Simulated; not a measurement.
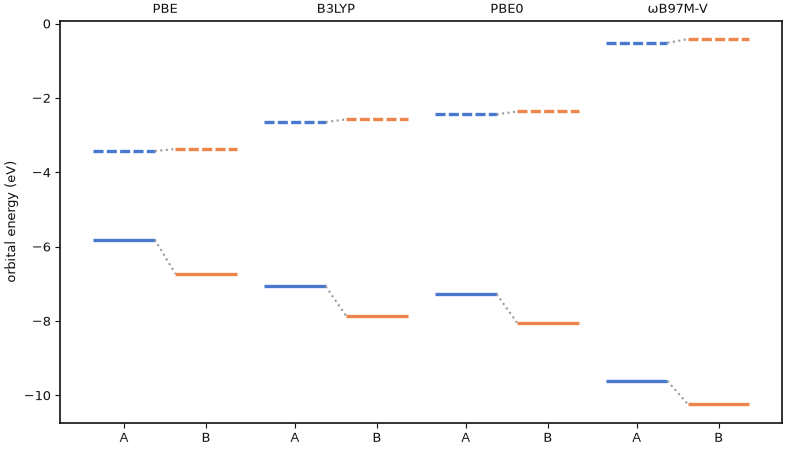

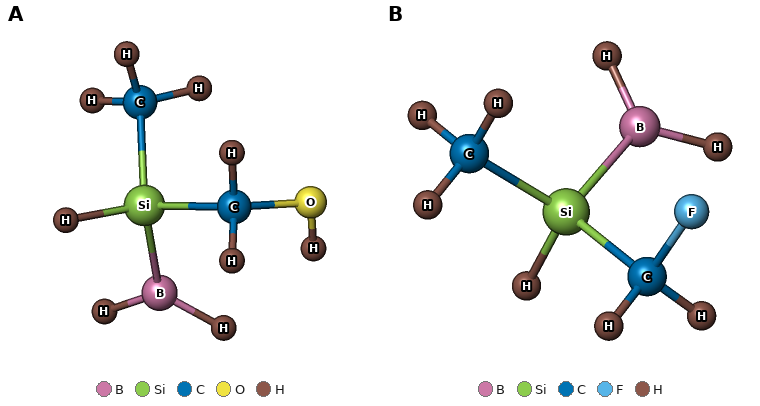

One change: A, C₂H₉BOSi (SMILES B[Si@H](C)CO), becomes B, C₂H₈BFSi (SMILES B[Si@H](C)CF). OH on C is replaced by F. HOMO (solid) and LUMO (dashed) computed in def2-TZVPP at PBE0-D4/def2-TZVP geometries, both minima by their frequencies, gas phase.

Q: What does the change do to HOMO and LUMO?

A: PBE: the HOMO falls by 0.91 eV, the LUMO rises by 0.05 eV, and the separation goes from 2.38 to 3.35 eV. B3LYP: the HOMO falls by 0.79 eV, the LUMO rises by 0.07 eV, and the separation goes from 4.42 to 5.29 eV. PBE0: the HOMO falls by 0.77 eV, the LUMO rises by 0.08 eV, and the separation goes from 4.84 to 5.68 eV. ωB97M-V: the HOMO falls by 0.63 eV, the LUMO rises by 0.10 eV, and the separation goes from 9.09 to 9.83 eV.

Q: Do the functionals agree on the effect?

A: They agree on the direction for both levels; the HOMO shift lies between −0.91 and −0.63 eV and the LUMO shift between 0.05 and 0.10 eV, while the separations themselves differ by up to 6.7 eV between functionals.

Caveats: one conformer of each flexible molecule.
